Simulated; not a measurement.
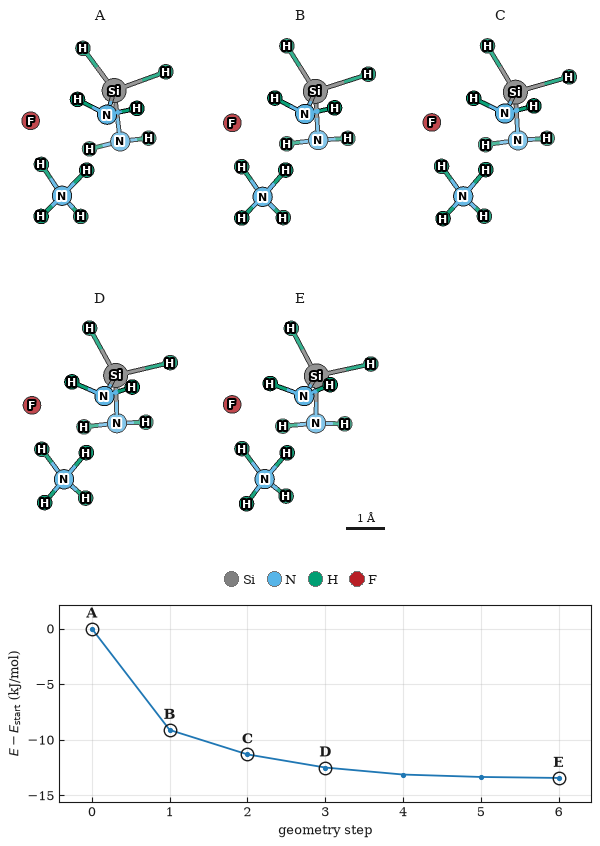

Frames of a constrained relaxation of SiN3H10F, marked on the history of the run. Style: ball-and-stick. Shown from a free direction.

The reaction that was planned forms Si1–F7, H6–N9, N2–H8 and breaks Si1–N2, H6–F7, H8–N9 (atoms numbered from 1 in input order).

All numbers below come from RKS PBE0-D4/def2-SVP.

The input:
```yaml
crystal:
  periodic: [false, false, false]
  atoms:
    - {symbol: Si, position_ang: [-0.895800, -1.095100, -0.150900]}
    - {symbol: N, position_ang: [-0.445100, -0.261900, 1.358800]}
    - {symbol: H, position_ang: [-0.376400, -2.442600, -0.277100]}
    - {symbol: H, position_ang: [-2.368400, -1.223400, 0.003800]}
    - {symbol: N, position_ang: [-0.790600, 0.092100, -1.423100]}
    - {symbol: H, position_ang: [1.516000, 0.377700, -0.173100]}
    - {symbol: F, position_ang: [1.480200, -0.896700, -0.447500]}
    - {symbol: H, position_ang: [0.436800, 0.992400, 0.836500]}
    - {symbol: N, position_ang: [1.218100, 1.409700, 0.232900]}
    - {symbol: H, position_ang: [-1.227900, -0.131100, 1.980500]}
    - {symbol: H, position_ang: [0.258300, -0.782500, 1.861100]}
    - {symbol: H, position_ang: [-1.595900, 0.098900, -2.028900]}
    - {symbol: H, position_ang: [0.029600, -0.004700, -2.001600]}
    - {symbol: H, position_ang: [1.939800, 1.901700, 0.742800]}
    - {symbol: H, position_ang: [0.821200, 1.965300, -0.514300]}
basis:
  gaussian: {orbitals: def2-SVP}
hamiltonian: {xc: pbe0, dispersion: d4}
relax: {f_tol: 0.04, max_steps: 150, escape_saddle: false, constraints: [{distance: [0, 6]}, {distance: [5, 8]}, {distance: [1, 7]}, {distance: [0, 1]}, {distance: [5, 6]}, {distance: [7, 8]}]}
```

Run as
```bash
dft run in.yaml --threads 8 --pin off --events-out ev --progress --plain --max-ram 19148MiB
```

Question: Describe the path.

Answer: The largest move after the best rigid fit is that of H4, 0.29 Å. By element the largest moves are H 0.29 Å, N 0.16 Å, Si 0.09 Å, F 0.08 Å. Among the contacts that change: Si1–H3 1.450 → 1.488 Å, Si1–H4 1.486 → 1.510 Å, N2–H10 1.008 → 1.018 Å, N5–H12 1.008 → 1.015 Å. Among the angles between lasting bonds that change: N2–Si1–N5 106.5° → 114.1°, H3–Si1–N5 123.2° → 118.7°, H12–N5–H13 107.8° → 112.1°. Over 6 geometry steps the energy falls by 13.4 kJ/mol. Largest force component left free by the constraints: 0.72 eV/Å at the start, 0.024 eV/Å at the end. From step 0 to 1: H13 moves most (0.19 Å), energy −9.11 kJ/mol. From step 1 to 2: H4 moves most (0.08 Å), energy −2.20 kJ/mol. From step 2 to 3: H4 moves most (0.08 Å), energy −1.18 kJ/mol. From step 3 to 6: H atoms move most (0.09 Å), energy −0.94 kJ/mol.

Cost: the PBE0-D4/def2-SVP run behind this (15 atoms in its input) needed 10 s (wall time) on 8 threads of Arm Neoverse V1. The host was shared, and the program was a development build.
